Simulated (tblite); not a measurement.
# Frequency calculation of C$_{2}$H$_{6}$O$_{2}$Sn

The run: frequency calculation of C$_{2}$H$_{6}$O$_{2}$Sn (Sn(OMe)2), SMILES C[O][Sn][O]C. Method and program: IPEA1-xTB, R-SCC (tblite 0.8.0).

The geometry was optimised with IPEA1-xTB.

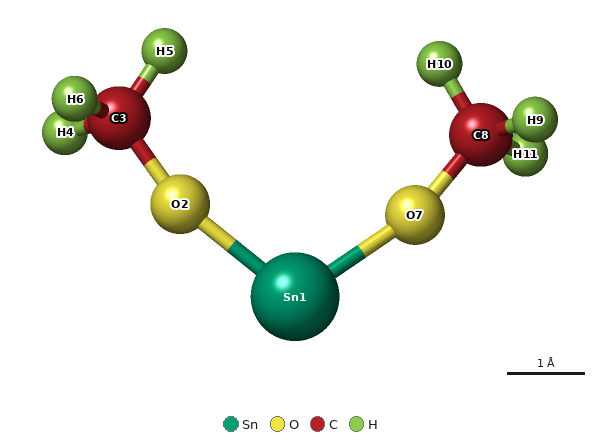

**Figure 1.** The structure as given in the input (ball-and-stick view, seen at a tilt; atoms are numbered from 1 in the order of the input). Sticks mark near contacts. Bond lengths as drawn: C–H 1.09 to 1.10 Å, C–O 1.40 Å and O–Sn 1.94 Å.

Input file (run.py)
```python
"""IPEA1-xTB harmonic vibrations"""
import json
import numpy as np
from tblite.interface import Calculator
from tblite.interface import symbols_to_numbers
from ase.data import atomic_masses

symbols = list(map(str, np.loadtxt("molecule.xyz", skiprows=2, usecols=0, dtype=str, ndmin=1)))
numbers = np.array(symbols_to_numbers(symbols))
positions = np.loadtxt("molecule.xyz", skiprows=2, usecols=(1, 2, 3), ndmin=2) / 0.529177210903

tb = Calculator("IPEA1-xTB", numbers, positions, charge=0, uhf=0)
tb.set("verbosity", 0)
tb.set("accuracy", 1)
result = tb.singlepoint()
h = 0.002  # bohr
n = positions.size
H, D = np.zeros((n, n)), np.zeros((n, 3))
for a in range(n):
    g, d = [], []
    for sign in (1, -1):
        x = positions.ravel().copy()
        x[a] += sign * h
        tb.update(x.reshape(-1, 3))
        y = tb.singlepoint()
        g.append(y.get('gradient').ravel())
        d.append(y.get('dipole'))
    H[a], D[a] = (g[0] - g[1]) / (2 * h), (d[0] - d[1]) / (2 * h)
mass = np.repeat(atomic_masses[numbers], 3)
H = (H + H.T) / 2 / np.sqrt(np.outer(mass, mass))
# project out translations and rotations
com = positions - atomic_masses[numbers] @ positions / atomic_masses[numbers].sum()
T = [np.tile(v, len(numbers)) for v in np.eye(3)] + [np.cross(com, v).ravel() for v in np.eye(3)]
U, sv, _ = np.linalg.svd((np.array(T) * np.sqrt(mass)).T)
Q = U[:, (sv > 1e-3 * sv.max()).sum():]
w, V = np.linalg.eigh(Q.T @ H @ Q)
freq = np.sign(w) * np.sqrt(np.abs(w)) * 5140.487
inten = (((Q @ V).T / np.sqrt(mass)) @ D) ** 2
inten = inten.sum(axis=1) * 974.88
print(f"E = {result.get('energy'):.8f} Eh, max gradient {np.abs(result.get('gradient')).max():.2e} Eh/bohr")
print("mode   frequency/cm^-1   IR/(km/mol)")
for i, (v, s) in enumerate(zip(freq, inten), 1):
    print(f"{i:4d} {v:14.2f} {s:14.3f}")
zpe = freq[freq > 0].sum() / 2 / 219474.63
print(f"imaginary modes: {(freq < -10).sum()}, zero-point energy {zpe:.6f} Eh = {zpe * 627.5095:.4f} kcal/mol")
out = {k: np.asarray(result.get(k)).tolist() for k in ("energy", "gradient", "charges", "dipole", "orbital-energies", "orbital-occupations")}
out.update(symbols=symbols, positions=(positions * 0.529177210903).tolist(), frequencies=freq.tolist(), intensities=inten.tolist(), zpe=zpe)
json.dump(out, open("results.json", "w"))
```

File molecule.xyz
```
11

Sn     0.020929     0.602431    -1.974851
O      1.552334     0.212925    -0.842613
C      2.376236    -0.139975     0.235693
H      2.995233    -1.007240    -0.013868
H      1.795844    -0.392061     1.131482
H      3.050320     0.681625     0.496745
O     -1.534235     0.302806    -0.847738
C     -2.381146    -0.001324     0.227591
H     -3.000645     0.861099     0.492208
H     -1.819891    -0.295278     1.122825
H     -3.054977    -0.825018    -0.027474
```

Run as:
```bash
python run.py
```

The program's output
```
E = -20.10618510 Eh, max gradient 1.54e-05 Eh/bohr
mode   frequency/cm^-1   IR/(km/mol)
   1          49.02          2.034
   2          49.97          0.039
   3          51.88          0.136
   4         136.91         25.343
   5         168.68         38.392
   6         174.48         73.977
   7         190.32          0.000
   8         366.92        190.756
   9         405.86         40.333
  10        1240.85        109.893
  11        1246.86         66.668
  12        1292.59          2.907
  13        1297.55          0.000
  14        1301.50          5.025
  15        1304.17          2.373
  16        1613.58          8.127
  17        1617.56          6.444
  18        1631.41         19.429
  19        1632.68          0.133
  20        1637.22         11.653
  21        1637.81          0.002
  22        3429.06         11.928
  23        3430.19        163.909
  24        3460.73        117.085
  25        3461.41          0.011
  26        3468.00        154.632
  27        3468.18         36.779
imaginary modes: 0, zero-point energy 0.090592 Eh = 56.8475 kcal/mol
```

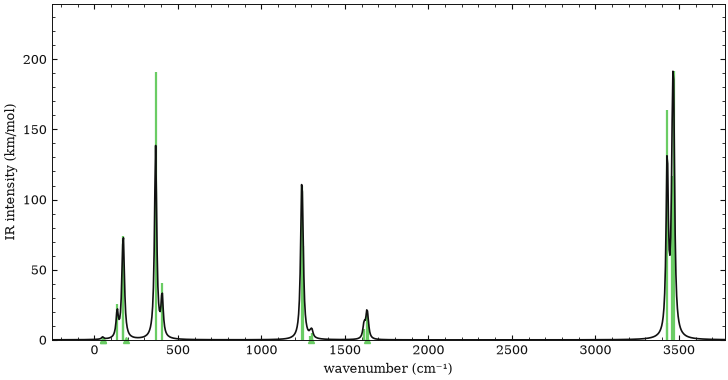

**Figure 2.** Harmonic infrared spectrum, unscaled: sticks (degenerate modes added up, dark ones marked on the axis) with a Lorentzian envelope of 16 cm⁻¹ full width, scaled to the tallest stick. 27 modes from 49 to 3468 cm⁻¹, none imaginary. The strongest line is at 3468 cm⁻¹ (191 km/mol).

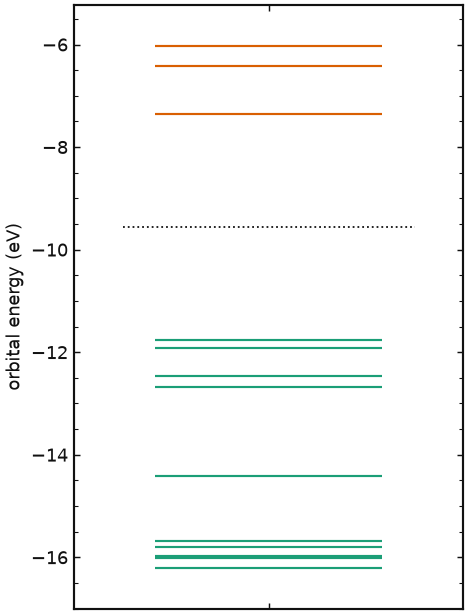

**Figure 3.** Orbital energies near the frontier; the dotted line parts filled from empty levels, and levels within 0.02 eV of each other stand side by side. Highest filled −11.76 eV, lowest empty −7.36 eV, 4.40 eV apart.

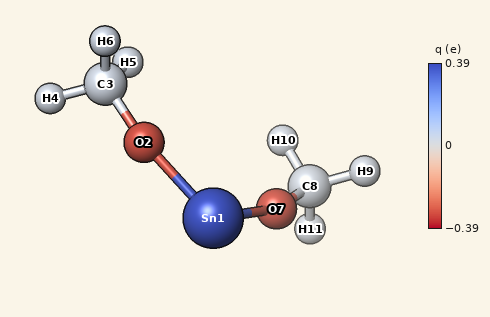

**Figure 4.** Mulliken charges, as the colour of each atom (ball-and-stick view, seen at a tilt; atoms are numbered from 1 in the order of the input). By element: Sn +0.37, O −0.31, C +0.03 and H +0.03 e.

Key numbers

| quantity | value |
| --- | --- |
| outcome | converged |
| total energy | −20.106185 hartree |
| basis functions | 41 |
| largest force | 0.001 eV/Å |
| HOMO | −11.76 eV |
| LUMO | −7.36 eV |
| zero-point energy | 0.090592 hartree |
| dipole moment | 0.13 D |
| wavenumbers, lowest and highest | 49 and 3468 cm⁻¹ |
| hardware | 1 thread of Arm Neoverse V2, 24 GiB of memory available, shared host |
| peak memory | 0.07 GiB |

Settings chosen away from the usual ones: displacement.

The tblite run behind this (11 atoms in its input) took 0.48 s of wall time on one thread of Arm Neoverse V2. The machine was shared with other jobs.
